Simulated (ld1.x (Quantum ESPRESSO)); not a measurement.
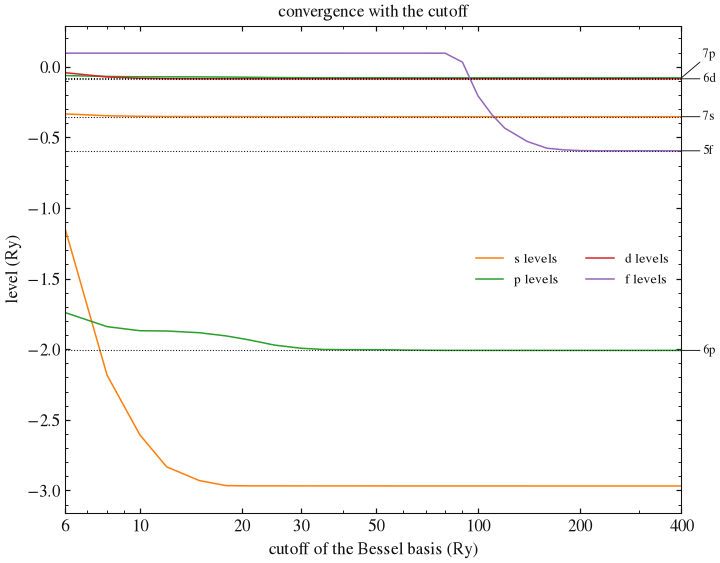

The pseudo-atom Hamiltonian at the reference potential is diagonalised in spherical Bessel functions (20 bohr box) up to the cutoff. Curves: the lowest levels of each channel that holds a bound state. Dotted lines: the all-electron valence levels.

- Ghost states: ghost state below the valence levels: s at -40.4 eV. A ghost is a state of the pseudo-atom that lies below a valence level of its channel, or is bound in a channel without one, and matches no all-electron valence level; bound levels above the valence ones can be real empty states. In Ry: s -2.97.
- Onset of the ghost: the lowest s curve lies clearly below the lowest valence level of its channel already at the lowest cutoff, 6 Ry, and ends at -2.97 Ry.
- All-electron valence levels: 7s: -0.35 Ry; 6p: -2.01 Ry; 7p: -0.08 Ry; 6d: -0.09 Ry; 5f: -0.60 Ry.

## Pseudopotential generation: Md (part 1 of 2)

System: mendelevium (Md, Z = 101), core [Xe] 4f14 5d10 6s2, reference valence 5f12.5 6p6 6d0.5 7s2 7p0, valence charge 21.
Method: TM potential, LDA (PZ), scalar-relativistic, made with ld1.x (Quantum ESPRESSO) 7.5.

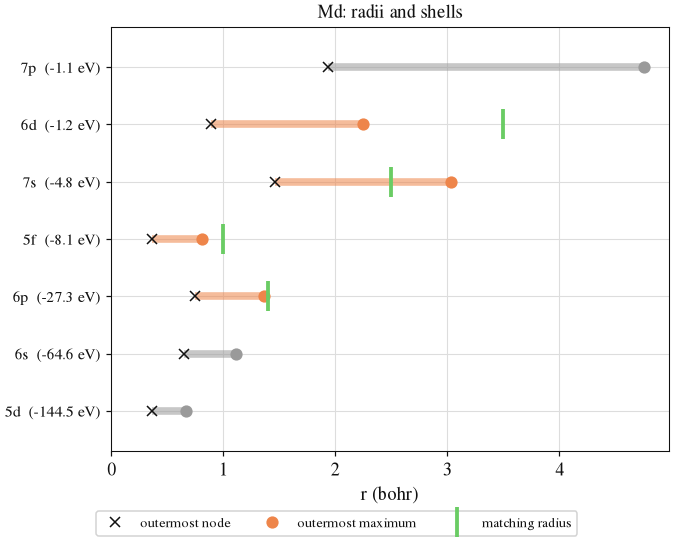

Outer shells of the all-electron reference atom: each bar runs from the outermost node (or the nucleus) to the outermost maximum of u(r); the tick is the radius chosen for the pseudo-wave. Shells without a tick have no pseudo-wave of their own. Levels, nodes and maxima are from ld1.x, scalar-relativistic.

- Radii against the shells: 6p: 1.40 bohr, outside the maximum; 5f: 1.00 bohr, outside the maximum; 7s: 2.50 bohr, between node and maximum; 6d: 3.50 bohr, outside the maximum.

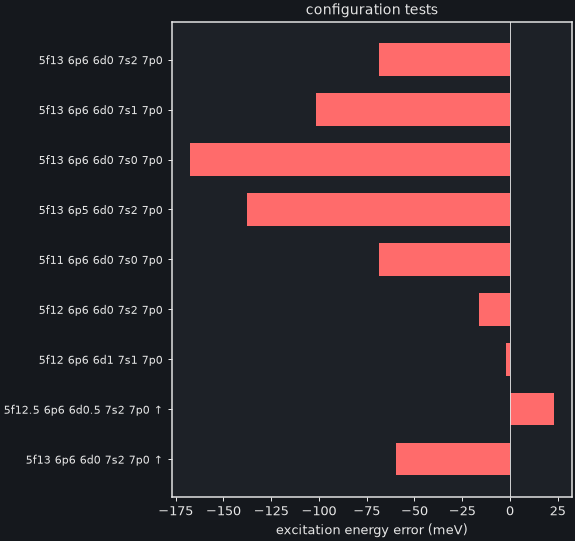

Errors, all-electron minus pseudo, of the energies of valence configurations relative to the unpolarised reference 5f12.5 6p6 6d0.5 7s2 7p0. An arrow marks spin-polarised runs filled by Hund’s rule.

- Worst configuration: 5f13 6p6 6d0 7s0 7p0 (charge +2): the error is -168 meV on an all-electron energy of +17.13 eV relative to the reference, or 0.98 %.
- Configurations within 10 meV and within 50 meV: 1 and 3 of 9.
- Errors in meV: 5f13 6p6 6d0 7s2 7p0: -69; 5f13 6p6 6d0 7s1 7p0: -101; 5f13 6p6 6d0 7s0 7p0: -168; 5f13 6p5 6d0 7s2 7p0: -137; 5f11 6p6 6d0 7s0 7p0: -69; 5f12 6p6 6d0 7s2 7p0: -16; 5f12 6p6 6d1 7s1 7p0: -2.1; 5f12.5 6p6 6d0.5 7s2 7p0 ↑: +23; 5f13 6p6 6d0 7s2 7p0 ↑: -59. The potential isn't sound: its ghost test gives ghost state below the valence levels: s at -40.4 eV.

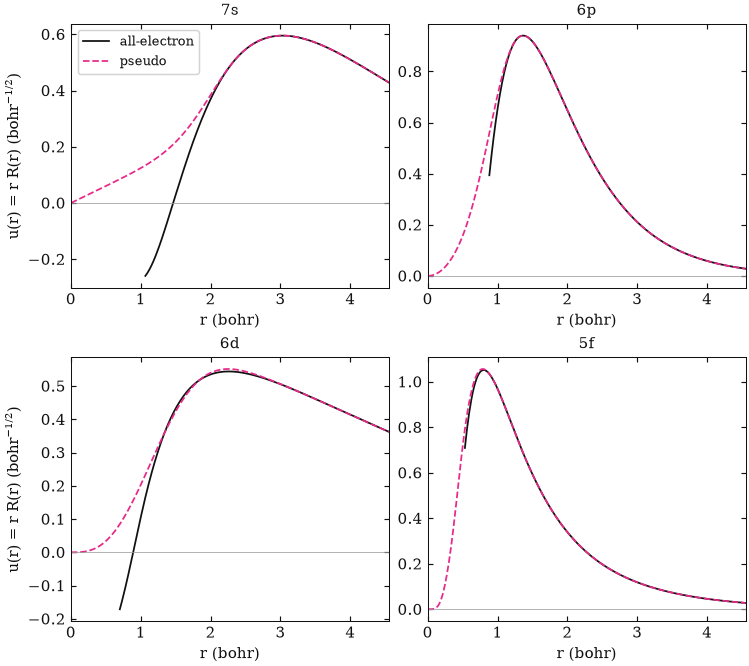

All-electron valence functions (solid) with their pseudo partners (dashed). The innermost oscillations of some all-electron curves aren't drawn. Reference configuration 5f12.5 6p6 6d0.5 7s2 7p0.

- Matching radii: 7s at 2.50 bohr; 6p at 1.40 bohr; 6d at 3.50 bohr; 5f at 1.00 bohr. The curves merge smoothly, so the plot gives these only roughly.
- Nodes of the pseudo-waves: 7s has no node; 6p has no node; 6d has no node; 5f has no node.

These pictures come from the run below.

## Input file
```
 &input
   title='Md', zed=101., rel=1, dft='PZ', iswitch=3,
   config='[Rn] 5f12.5 6d0.5 7s2 7p0',
   nld=4, rlderiv=3.80, eminld=-4.0, emaxld=5.0, deld=0.02
 /
 &inputp
   pseudotype=2, tm=.true., lloc=-2, rcloc=1.70,
   nlcc=.true., new_core_ps=.true., rcore=1.05,
   file_pseudopw='Md.UPF', file_wfcaegen='ae.wfc', file_wfcncgen='nc.wfc', file_beta='beta', file_chi='chi'
 /
4
7S  1  0   2.00   0.00  2.50  2.50  0.0
6P  2  1   6.00   0.00  1.40  1.40  0.0
6D  3  2   0.50   0.00  3.50  3.50  0.0
5F  4  3  12.50   0.00  1.00  1.00  0.0
 &test
   configts(1)='5f12.5 6p6 6d0.5 7s2 7p0'
 /
```

## Input of the test run
```
 &input
   title='Md', zed=101., rel=1, dft='PZ', iswitch=2,
   config='[Rn] 5f12.5 6d0.5 7s2 7p0'
 /
 &test
   file_pseudo='Md.UPF', nconf=10,
   configts(1)='5f12.5 6p6 6d0.5 7s2 7p0',
   configts(2)='5f13 6p6 6d0 7s2 7p0',
   configts(3)='5f13 6p6 6d0 7s1 7p0',
   configts(4)='5f13 6p6 6d0 7s0 7p0',
   configts(5)='5f13 6p5 6d0 7s2 7p0',
   configts(6)='5f11 6p6 6d0 7s0 7p0',
   configts(7)='5f12 6p6 6d0 7s2 7p0',
   configts(8)='5f12 6p6 6d1 7s1 7p0',
   configts(9)='5f12.5 6p6 6d0.5 7s2 7p0', lsdts(9)=1,
   configts(10)='5f13 6p6 6d0 7s2 7p0', lsdts(10)=1
 /
```

Command:
```bash
ld1.x < Md.in > Md.out
```

## Output
```
     Program LD1 v.7.5
     --------------------------- All-electron run ----------------------------

     Md
     scalar relativistic calculation

     atomic number is101.00
     dft =PZ   lsd =0 sic =0 latt =0  beta=0.20 tr2=1.0E-14
     Exchange-correlation= PZ
                           (   1   1   0   0   0   0   0)
     mesh =1299 r(mesh) = 100.47204 a.u. xmin = -7.00 dx = 0.01250
     1 Ry =  13.60569312 eV, c = 137.03599908

     n l     nl                  e(Ry)          e(Ha)          e(eV)
     1 0     1S 1( 2.00)    -10774.0698     -5387.0349   -146588.6870
     2 0     2S 1( 2.00)     -2090.5756     -1045.2878    -28443.7305
     2 1     2P 1( 6.00)     -1667.8966      -833.9483    -22692.8889
     3 0     3S 1( 2.00)      -542.9942      -271.4971     -7387.8123
     3 1     3P 1( 6.00)      -428.3026      -214.1513     -5827.3541
     4 0     4S 1( 2.00)      -145.5230       -72.7615     -1979.9409
     4 1     4P 1( 6.00)      -108.2730       -54.1365     -1473.1289
     3 2     3D 1(10.00)      -343.8960      -171.9480     -4678.9428
     5 0     5S 1( 2.00)       -33.7158       -16.8579      -458.7270
     5 1     5P 1( 6.00)       -21.6997       -10.8499      -295.2396
     4 2     4D 1(10.00)       -76.1339       -38.0669     -1035.8539
     6 0     6S 1( 2.00)        -4.7499        -2.3750       -64.6259
     5 2     5D 1(10.00)       -10.6215        -5.3108      -144.5129
     4 3     4F 1(14.00)       -43.8140       -21.9070      -596.1203
     6 1     6P 1( 6.00)        -2.0081        -1.0040       -27.3215
     5 3     5F 1(12.50)        -0.5951        -0.2976        -8.0968
     6 2     6D 1( 0.50)        -0.0853        -0.0426        -1.1604
     7 0     7S 1( 2.00)        -0.3536        -0.1768        -4.8114
     7 1     7P 1( 0.00)        -0.0785        -0.0393        -1.0686

     final scf error:  5.8E-15 reached in  34 iterations

     Etot =  -71273.403308 Ry,  -35636.701654 Ha, -969724.053238 eV

     Ekin =   88109.634060 Ry,   44054.817030 Ha, 1198792.642203 eV
     Encl = -184444.729813 Ry,  -92222.364907 Ha,-2509498.391993 eV
     Eh   =   26150.475543 Ry,   13075.237771 Ha,  355795.345255 eV
     Exc  =   -1088.783098 Ry,    -544.391549 Ha,  -14813.648704 eV

     normalization and overlap integrals

     s(1S/1S) =  1.000000  <r> =   0.0118  <r2> =    0.0002  r(max) =   0.0067
     s(2S/2S) =  1.000000  <r> =   0.0494  <r2> =    0.0029  r(max) =   0.0417
     s(2P/2P) =  1.000000  <r> =   0.0475  <r2> =    0.0028  r(max) =   0.0368
     s(3S/3S) =  1.000000  <r> =   0.1279  <r2> =    0.0188  r(max) =   0.1176
     s(3P/3P) =  1.000000  <r> =   0.1347  <r2> =    0.0211  r(max) =   0.1237
     s(4S/4S) =  1.000000  <r> =   0.2745  <r2> =    0.0850  r(max) =   0.2618
     s(4P/4P) =  1.000000  <r> =   0.3005  <r2> =    0.1025  r(max) =   0.2858
     s(3D/3D) =  1.000000  <r> =   0.1231  <r2> =    0.0177  r(max) =   0.1013
     s(5S/5S) =  1.000000  <r> =   0.5547  <r2> =    0.3440  r(max) =   0.5339
     s(5P/5P) =  1.000000  <r> =   0.6316  <r2> =    0.4479  r(max) =   0.5974
     s(4D/4D) =  1.000000  <r> =   0.3104  <r2> =    0.1107  r(max) =   0.2893
     s(6S/6S) =  1.000000  <r> =   1.2206  <r2> =    1.6666  r(max) =   1.1161
     s(5D/5D) =  1.000000  <r> =   0.7286  <r2> =    0.6030  r(max) =   0.6686
     s(4F/4F) =  1.000000  <r> =   0.2996  <r2> =    0.1041  r(max) =   0.2460
     s(6P/6P) =  1.000000  <r> =   1.5712  <r2> =    2.7936  r(max) =   1.3633
     s(5F/5F) =  1.000000  <r> =   1.0680  <r2> =    1.4151  r(max) =   0.8064
     s(6D/6D) =  1.000000  <r> =   3.5406  <r2> =   15.9923  r(max) =   2.2476
     s(7S/7S) =  1.000000  <r> =   3.6296  <r2> =   15.0043  r(max) =   3.0340
     s(7P/7P) =  1.000000  <r> =   5.9273  <r2> =   40.8344  r(max) =   4.7582

     ------------------------ End of All-electron run ------------------------

     --------------------- Generating NC pseudopotential ---------------------

      Generating local potential from pseudized AE potential:
      Matching radius rcloc =   1.7000
      Enforcing V''(0)=0 (lloc=-2)

      Local pseudo, rcloc= 1.707 Estimated cut-off energy=    11.14 Ry

      Computing core charge for nlcc:

       r > 1.06 : true rho core
      Core charge pseudized with two Bessel functions
      Integrated core pseudo-charge :  22.77

      Wfc   7S  rcut= 2.484  Using Troullier-Martins method

      Wfc   6P  rcut= 1.398  Using Troullier-Martins method

      Wfc   6D  rcut= 3.525  Using Troullier-Martins method

      Wfc   5F  rcut= 1.010  Using Troullier-Martins method

     ------------------- End of pseudopotential generation -------------------

     --------------------------- All-electron run ----------------------------

     Md
     scalar relativistic calculation

     atomic number is101.00
     dft =PZ   lsd =0 sic =0 latt =0  beta=0.20 tr2=1.0E-14
     Exchange-correlation= PZ
                           (   1   1   0   0   0   0   0)
     mesh =1299 r(mesh) = 100.47204 a.u. xmin = -7.00 dx = 0.01250
     1 Ry =  13.60569312 eV, c = 137.03599908

     n l     nl                  e(Ry)          e(Ha)          e(eV)
     1 0     1S 1( 2.00)    -10774.0698     -5387.0349   -146588.6870
     2 0     2S 1( 2.00)     -2090.5756     -1045.2878    -28443.7305
     2 1     2P 1( 6.00)     -1667.8966      -833.9483    -22692.8889
     3 0     3S 1( 2.00)      -542.9942      -271.4971     -7387.8123
     3 1     3P 1( 6.00)      -428.3026      -214.1513     -5827.3541
     4 0     4S 1( 2.00)      -145.5230       -72.7615     -1979.9409
     4 1     4P 1( 6.00)      -108.2730       -54.1365     -1473.1289
     3 2     3D 1(10.00)      -343.8960      -171.9480     -4678.9428
     5 0     5S 1( 2.00)       -33.7158       -16.8579      -458.7270
     5 1     5P 1( 6.00)       -21.6997       -10.8499      -295.2396
     4 2     4D 1(10.00)       -76.1339       -38.0669     -1035.8539
     6 0     6S 1( 2.00)        -4.7499        -2.3750       -64.6259
     5 2     5D 1(10.00)       -10.6215        -5.3108      -144.5129
     4 3     4F 1(14.00)       -43.8140       -21.9070      -596.1203
     6 1     6P 1( 6.00)        -2.0081        -1.0040       -27.3215
     5 3     5F 1(12.50)        -0.5951        -0.2976        -8.0968
     6 2     6D 1( 0.50)        -0.0853        -0.0426        -1.1604
     7 0     7S 1( 2.00)        -0.3536        -0.1768        -4.8114
     7 1     7P 1( 0.00)        -0.0785        -0.0393        -1.0686

     final scf error:  5.8E-15 reached in  34 iterations

     Etot =  -71273.403308 Ry,  -35636.701654 Ha, -969724.053238 eV

     Ekin =   88109.634060 Ry,   44054.817030 Ha, 1198792.642203 eV
     Encl = -184444.729813 Ry,  -92222.364907 Ha,-2509498.391993 eV
     Eh   =   26150.475543 Ry,   13075.237771 Ha,  355795.345255 eV
     Exc  =   -1088.783098 Ry,    -544.391549 Ha,  -14813.648704 eV

     normalization and overlap integrals

     s(1S/1S) =  1.000000  <r> =   0.0118  <r2> =    0.0002  r(max) =   0.0067
     s(2S/2S) =  1.000000  <r> =   0.0494  <r2> =    0.0029  r(max) =   0.0417
     s(2P/2P) =  1.000000  <r> =   0.0475  <r2> =    0.0028  r(max) =   0.0368
     s(3S/3S) =  1.000000  <r> =   0.1279  <r2> =    0.0188  r(max) =   0.1176
     s(3P/3P) =  1.000000  <r> =   0.1347  <r2> =    0.0211  r(max) =   0.1237
     s(4S/4S) =  1.000000  <r> =   0.2745  <r2> =    0.0850  r(max) =   0.2618
     s(4P/4P) =  1.000000  <r> =   0.3005  <r2> =    0.1025  r(max) =   0.2858
     s(3D/3D) =  1.000000  <r> =   0.1231  <r2> =    0.0177  r(max) =   0.1013
     s(5S/5S) =  1.000000  <r> =   0.5547  <r2> =    0.3440  r(max) =   0.5339
     s(5P/5P) =  1.000000  <r> =   0.6316  <r2> =    0.4479  r(max) =   0.5974
     s(4D/4D) =  1.000000  <r> =   0.3104  <r2> =    0.1107  r(max) =   0.2893
     s(6S/6S) =  1.000000  <r> =   1.2206  <r2> =    1.6666  r(max) =   1.1161
     s(5D/5D) =  1.000000  <r> =   0.7286  <r2> =    0.6030  r(max) =   0.6686
     s(4F/4F) =  1.000000  <r> =   0.2996  <r2> =    0.1041  r(max) =   0.2460
     s(6P/6P) =  1.000000  <r> =   1.5712  <r2> =    2.7936  r(max) =   1.3633
     s(5F/5F) =  1.000000  <r> =   1.0680  <r2> =    1.4151  r(max) =   0.8064
     s(6D/6D) =  1.000000  <r> =   3.5406  <r2> =   15.9923  r(max) =   2.2476
     s(7S/7S) =  1.000000  <r> =   3.6296  <r2> =   15.0043  r(max) =   3.0340
     s(7P/7P) =  1.000000  <r> =   5.9273  <r2> =   40.8344  r(max) =   4.7582

     ------------------------ End of All-electron run ------------------------

     Computing logarithmic derivative in   3.82343

       Warning: n=3, l=1 expected 1 nodes, found 0
       Setting wfc to zero for this iteration
       (This warning will only be printed once per wavefunction)

     Computing logarithmic derivative in   3.82343
     Computing the partial wave expansion
     R is outside the sphere for l=    0 j= 0.00
     R is outside the sphere for l=    1 j= 0.00
     R is outside the sphere for l=    2 j= 0.00
     R is outside the sphere for l=    3 j= 0.00

     ---------------------- Testing the pseudopotential ----------------------

     Md
     scalar relativistic calculation

     atomic number is101.00   valence charge is 21.00
     dft =PZ   lsd =0 sic =0 latt =0  beta=0.20 tr2=1.0E-14
     mesh =1299 r(mesh) = 100.47204 xmin = -7.00 dx = 0.01250

     n l     nl             e AE (Ry)        e PS (Ry)    De AE-PS (Ry)
     4 3     5F   1(12.50)       -0.59510       -0.59494       -0.00016
     2 1     6P   1( 6.00)       -2.00809       -2.00811        0.00002
     3 2     6D   1( 0.50)       -0.08528       -0.08528       -0.00000
     1 0     7S   1( 2.00)       -0.35363       -0.35363       -0.00000
     3 1     7P   1( 0.00)       -0.07854       -0.07854        0.00000

     eps = 4.6E-15  iter =  8

     Etot =  -71273.403308 Ry,  -35636.701654 Ha, -969724.053238 eV
     Etotps =  -359.950089 Ry,    -179.975044 Ha,   -4897.370445 eV

     Ekin =     266.386995 Ry,     133.193497 Ha,    3624.379705 eV
     Encl =    -640.752892 Ry,    -320.376446 Ha,   -8717.887221 eV
     Ehrt =     281.797879 Ry,     140.898939 Ha,    3834.055464 eV
     Ecxc =    -105.087893 Ry,     -52.543947 Ha,   -1429.793625 eV
     (Ecc =     -62.726208 Ry,     -31.363104 Ha,    -853.433534 eV)
     Epseu=    -162.294177 Ry,     -81.147088 Ha,   -2208.124768 eV

     ---------------------- End of pseudopotential test ----------------------
```

## Output of the test run (extracts)
```
     ---------------------- Testing the pseudopotential ----------------------

     Md
     scalar relativistic calculation

     atomic number is101.00   valence charge is 21.00
     dft =PZ   lsd =0 sic =0 latt =0  beta=0.20 tr2=1.0E-14
     mesh =1299 r(mesh) = 100.47204 xmin = -7.00 dx = 0.01250

     n l     nl             e AE (Ry)        e PS (Ry)    De AE-PS (Ry)
     4 3     5F   1(12.50)       -0.59510       -0.59494       -0.00016
     2 1     6P   1( 6.00)       -2.00809       -2.00811        0.00002
     3 2     6D   1( 0.50)       -0.08528       -0.08528       -0.00000
     1 0     7S   1( 2.00)       -0.35363       -0.35363       -0.00000
     3 1     7P   1( 0.00)       -0.07854       -0.07854        0.00000

     eps = 1.4E-15  iter =  7

     Etot =  -71273.403307 Ry,  -35636.701654 Ha, -969724.053231 eV
     Etotps =  -359.950090 Ry,    -179.975045 Ha,   -4897.370465 eV

     Ekin =     266.386991 Ry,     133.193495 Ha,    3624.379648 eV
     Encl =    -640.752893 Ry,    -320.376447 Ha,   -8717.887233 eV
     Ehrt =     281.797880 Ry,     140.898940 Ha,    3834.055474 eV
     Ecxc =    -105.087893 Ry,     -52.543947 Ha,   -1429.793624 eV
     (Ecc =     -62.726208 Ry,     -31.363104 Ha,    -853.433534 eV)
     Epseu=    -162.294174 Ry,     -81.147087 Ha,   -2208.124730 eV

     ---------------------- End of pseudopotential test ----------------------

     ---------------------- Testing the pseudopotential ----------------------

     Md
     scalar relativistic calculation

     atomic number is101.00   valence charge is 21.00
     dft =PZ   lsd =0 sic =0 latt =0  beta=0.20 tr2=1.0E-14
     mesh =1299 r(mesh) = 100.47204 xmin = -7.00 dx = 0.01250

     n l     nl             e AE (Ry)        e PS (Ry)    De AE-PS (Ry)
     4 3     5F   1(13.00)       -0.40776       -0.39624       -0.01152  !
     2 1     6P   1( 6.00)       -1.87395       -1.87257       -0.00138
     3 2     6D   1( 0.00)       -0.03982       -0.03989        0.00008
     1 0     7S   1( 2.00)       -0.31649       -0.31777        0.00128
     3 1     7P   1( 0.00)       -0.06346       -0.06346        0.00000

     eps = 5.1E-15  iter = 10

     Etot =  -71273.624958 Ry,  -35636.812479 Ha, -969727.068938 eV
     Etotps =  -360.166686 Ry,    -180.083343 Ha,   -4900.317401 eV
     dEtot_ae =      -0.221650 Ry
     dEtot_ps =      -0.216596 Ry,   Delta E=      -0.005055 Ry

     Ekin =     269.974635 Ry,     134.987317 Ha,    3673.192032 eV
     Encl =    -644.980742 Ry,    -322.490371 Ha,   -8775.410050 eV
     Ehrt =     285.282539 Ry,     142.641269 Ha,    3881.466672 eV
     Ecxc =    -105.498786 Ry,     -52.749393 Ha,   -1435.384103 eV
     (Ecc =     -62.726208 Ry,     -31.363104 Ha,    -853.433534 eV)
     Epseu=    -164.944331 Ry,     -82.472166 Ha,   -2244.181952 eV

     ---------------------- End of pseudopotential test ----------------------
```

(Continued in part 2.) Outcome of the run: generated, with a ghost state; ld1.x warns of wrong node counts.

Timing: the run behind this took 2.5 s on one thread (processor not recorded).
